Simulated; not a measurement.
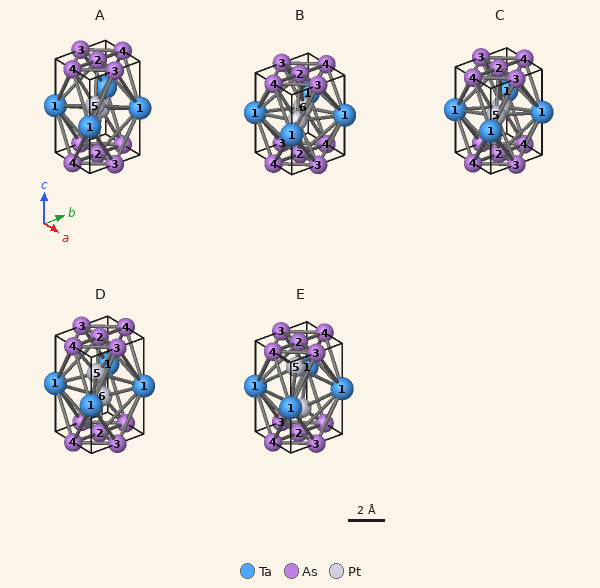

5 geometries from one relaxation of a crystal of TaAs3Pt2 (built on the CsCu3O2-164 type type), in shuffled order. Style: ball-and-stick. Shown: the cell of the calculation, slightly off an axis.

Computed with DFT, PBEsol, plane waves, PAW. (plane-wave cutoff 420 eV; k-point mesh 6 × 6 × 4; occupations fermi dirac; smearing width 0.03 eV; no spin polarisation; cell and atoms relaxed; force threshold 0.01 eV/Å; at most 120 steps)

**Order the frames from highest to lowest energy.**

E, D, A, C, B. They are steps 0, 3, 6, 9, 16, at +6848 meV per atom, +836 meV per atom, +41.3 meV per atom, +10.9 meV per atom relative to the last. After 14 accepted moves (16 points after the start) the energy has fallen by 6848 meV per atom. The largest force component goes from 54 to under 0.0001 eV/Å. The pressure goes from 153.27 to 0.00 GPa. The SCF was repeated twice at an unchanged geometry on a basis and grid sized afresh for the cell, which shifted the energy by 0.2 meV per atom at most. The largest moves relative to the cell, 1.42 Å, are those of Pt5 and Pt6. Pt6 goes along +c. Ta and As stay in place. The drawn cell changes as follows: a = b 4.975 → 5.114 Å (+2.8 %), c 5.373 → 4.728 Å (−12.0 %); the volume changes by −7.0 %. Among the contacts that change: As2–Pt5 4.537 → 2.787 Å, Pt5–Pt6 4.327 → 2.952 Å, As2–Pt5 (another image) 1.790 → 2.787 Å, Ta1–Pt5 3.296 → 2.952 Å. Bond angles that change, for instance: Ta1–Pt6–As4 172.7° → 122.0°, Pt5–Ta1–Pt6 82.0° → 60.0°, Ta1–Pt6–Ta1 98.0° → 120.0°. The space group (tolerance 0.01 Å) goes from P-3m1 (No. 164) to P6/mmm (No. 191). Cost: 40 s on 2 threads of Intel(R) Xeon(R) 6975P-C (Granite Rapids), on a shared host, peak memory 0.56 GiB.
